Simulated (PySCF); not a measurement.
**Run report: C4H8BFO2, excited-state calculation**

C4H8BFO2, computed with TDDFT BP86/cc-pVDZ, vertical, gas phase, core orbitals frozen in the response (PySCF 2.14.0).

The geometry comes from this level: GFN2-xTB. It belongs to a series of runs on one base structure; here: BP86/cc-pVDZ; 12 states.

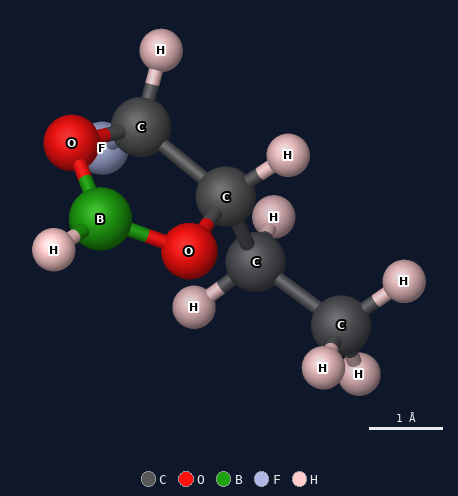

The input geometry (ball-and-stick view, seen at a tilt).

### Results in brief

| quantity | value |
| --- | --- |
| outcome | converged |
| total energy | −432.477846 hartree |
| HOMO | −7.10 eV |
| LUMO | −0.29 eV |
| dipole moment | 1.90 D |
| mean polarisability | 60.25 a.u. |
| lowest singlet excitation | 7.15 eV |
| hardware | 1 CPU thread, shared host |
| wall time | 63 s |
| peak memory | 0.51 GiB |

### Remarks

Settings noted for this run: BP86/cc-pVDZ; 12 states.

### The input
```
{"job": {"kind": "uv", "xc": "BP86", "basis": "cc-pVDZ", "nstates": 12, "ntriplets": 5, "tda": false}, "charge": 0, "multiplicity": 1}
C      2.211692    -0.134909    -0.182233
C      0.943569     0.600554     0.230494
C     -0.245085    -0.355415     0.310046
O     -0.576890    -0.871312    -0.969494
B     -1.874535    -0.620776    -1.227378
O     -2.501495     0.025310    -0.192407
C     -1.565918     0.319177     0.776800
F     -1.422642     1.685652     0.856906
H      3.034723     0.567277    -0.284953
H      2.483144    -0.880253     0.562163
H      2.056367    -0.636840    -1.133496
H      1.074576     1.071399     1.206377
H      0.712194     1.380502    -0.496546
H     -0.003674    -1.205528     0.960727
H     -2.420543    -0.938706    -2.198029
H     -1.913082     0.002812     1.769613
```

The first line tells a small driver script what to run in PySCF; the rest is the geometry in Å.

Launch command:
```bash
OMP_NUM_THREADS=1 python <driver script> task.json out
```

### What the program printed
```
coarse grid: 13648 points
cycle   1  E = -432.2625586945  dE =  1.080e+00  |g| = 1.018e+00  |ddm| = 7.882e+00
cycle   2  E = -431.7631806693  dE =  4.994e-01  |g| = 1.915e+00  |ddm| = 3.695e+00
cycle   3  E = -432.4530474056  dE = -6.899e-01  |g| = 1.811e-01  |ddm| = 2.375e+00
cycle   4  E = -432.4586023234  dE = -5.555e-03  |g| = 1.001e-01  |ddm| = 3.730e-01
cycle   5  E = -432.4603361317  dE = -1.734e-03  |g| = 3.532e-02  |ddm| = 1.434e-01
cycle   6  E = -432.4605638063  dE = -2.277e-04  |g| = 1.052e-02  |ddm| = 5.503e-02
cycle   7  E = -432.4605881004  dE = -2.429e-05  |g| = 2.273e-03  |ddm| = 1.705e-02
cycle   8  E = -432.4605894431  dE = -1.343e-06  |g| = 6.842e-04  |ddm| = 3.954e-03
final grid: 133040 points
cycle   9  E = -432.4778305972  dE = -5.844e-05  |g| = 8.128e-03  |ddm| = 7.235e-02
cycle  10  E = -432.4778044606  dE =  2.614e-05  |g| = 1.366e-02  |ddm| = 3.374e-02
cycle  11  E = -432.4778449724  dE = -4.051e-05  |g| = 2.092e-03  |ddm| = 2.000e-02
cycle  12  E = -432.4778458992  dE = -9.268e-07  |g| = 5.455e-04  |ddm| = 3.258e-03
cycle  13  E = -432.4778459550  dE = -5.583e-08  |g| = 2.050e-04  |ddm| = 9.173e-04
cycle  14  E = -432.4778459629  dE = -7.896e-09  |g| = 4.140e-05  |ddm| = 2.839e-04
cycle  15  E = -432.4778459633  dE = -3.530e-10  |g| = 1.193e-05  |ddm| = 8.292e-05
```

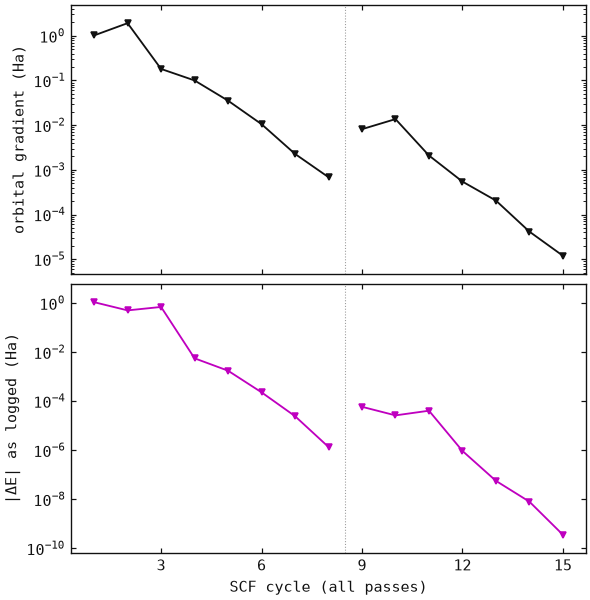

Convergence of the self-consistent field: orbital gradient and size of the energy change against the SCF cycle. The dotted line marks the change from a coarse to the final integration grid. The first 8 cycles use a coarse grid, the final grid takes over at cycle 9, and the field converges after 15 cycles in all.

```
converged SCF energy = -432.4778459633

Static polarisability (au): isotropic 60.246, principal 50.666 59.780 70.292

Singlet excitations
state   eV       nm        f      main configurations
  1   7.1484    173.4   0.02584   H->L 0.65, H-1->L 0.32
  2   7.4881    165.6   0.05063   H-1->L 0.65, H->L 0.27
  3   8.0097    154.8   0.00084   H-2->L 0.96
  4   8.2105    151.0   0.00774   H-3->L 0.68, H->L+1 0.24
  5   8.3212    149.0   0.00051   H->L+1 0.50, H-4->L 0.29, H-3->L 0.12
  6   8.4686    146.4   0.00173   H-4->L 0.52, H-5->L 0.32
  7   8.5938    144.3   0.00501   H-5->L 0.31, H-6->L 0.30, H-4->L 0.10
  8   8.6886    142.7   0.02130   H-1->L+1 0.76, H->L+2 0.12
  9   8.7362    141.9   0.00983   H->L+2 0.81, H->L+3 0.09, H-1->L+1 0.08
 10   8.7641    141.5   0.02526   H-6->L 0.62, H-5->L 0.16
 11   8.9961    137.8   0.01172   H->L+3 0.80
 12   9.2001    134.8   0.04624   H-1->L+2 0.92

Triplet excitations (Tamm-Dancoff, eV): 6.5064 7.0880 7.8028 7.9022 7.9927
```

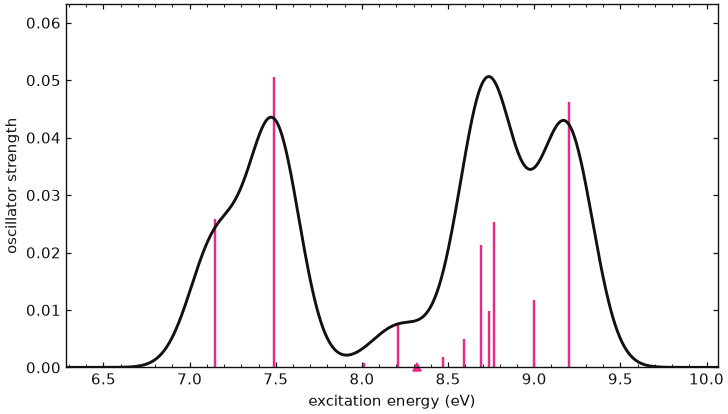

Computed excitations as sticks (degenerate states added up, dark ones marked on the axis), with a Gaussian envelope of 0.35 eV full width at half maximum, scaled to the tallest. Of the 12 states the lowest lies at 7.15 eV (f = 0.026); the strongest line is at 7.49 eV, or 166 nm (f = 0.051).

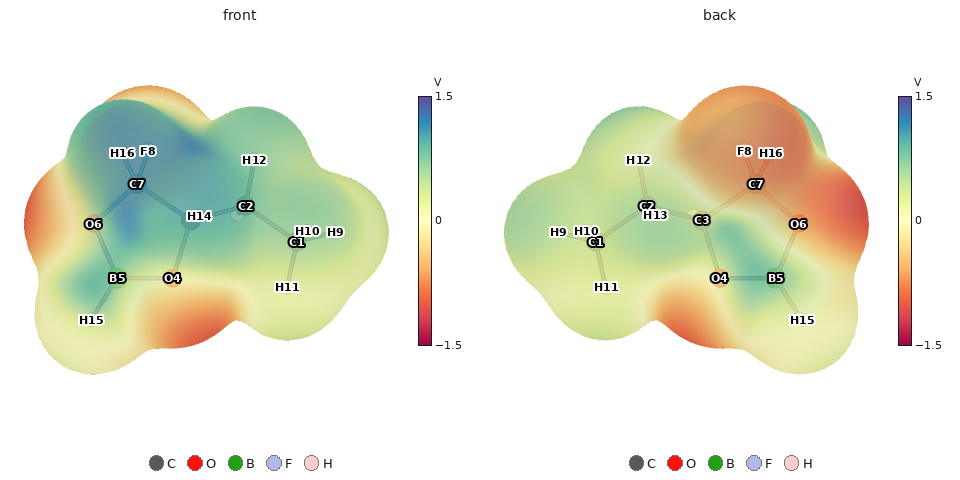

The electrostatic potential painted on the density surface at 0.002 e/bohr³, seen face on and from behind; the colour scale runs from red (negative) to blue (positive). Its dipole moment is 1.90 D.

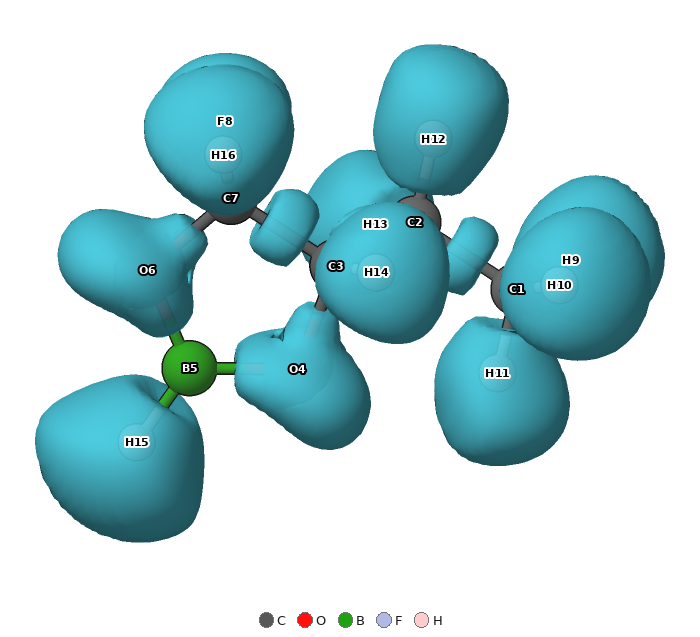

Isosurface of the ELF at 0.75 (cyan), seen at a tilt. Only the valence region is drawn (cores and ρ < 0.01 e/Å³ removed). Values along some short contacts: C–F (1.38 Å): the ELF peaks at about 0.85 between the atoms (a polar covalent bond).

Hardware used: one thread of Arm Neoverse N1. The machine was shared with other jobs.
